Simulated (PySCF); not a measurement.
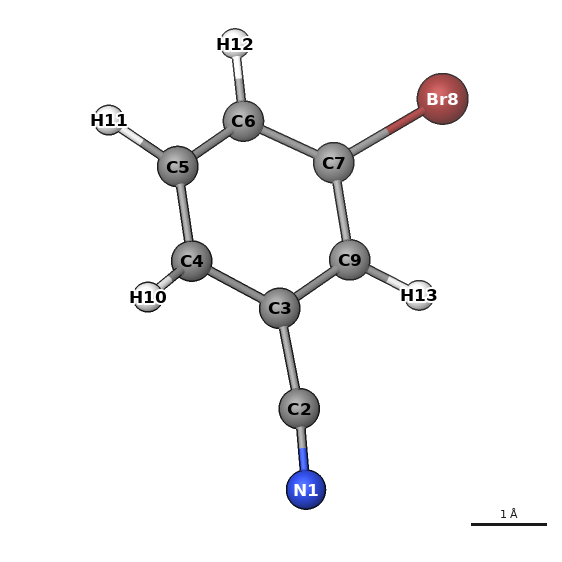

The atoms are numbered. Geometry: a frame of a GFN2-xTB molecular-dynamics simulation, not a minimum.

Question: How are the neighbours of atom 6 arranged?

Answer: C6 has 3 neighbours (C5 at 1.36, C7 at 1.37, H12 at 1.10 Å); the arrangement is trigonal planar.

Question: How are the neighbours of atom 7 arranged?

Answer: C7 has 3 neighbours (C6 at 1.37, Br8 at 1.89, C9 at 1.40 Å); the arrangement is trigonal planar.

Question: Describe the coordination of atom 4.

Answer: C4 has 3 neighbours (C3 at 1.39, C5 at 1.37, H10 at 1.07 Å); the arrangement is trigonal planar.

Question: How are the neighbours of atom 5 arranged?

Answer: C5 has 3 neighbours (C4 at 1.37, C6 at 1.36, H11 at 1.14 Å); the arrangement is trigonal planar.

Question: What is the dihedral angle C2–C3–C4–C5?

Answer: 176° in size, that is anti.

Time and hardware: the PBE0/pcSseg-1 NMR shielding run behind this (13 atoms in its input) needed 90 s of wall time on one thread (processor not recorded).
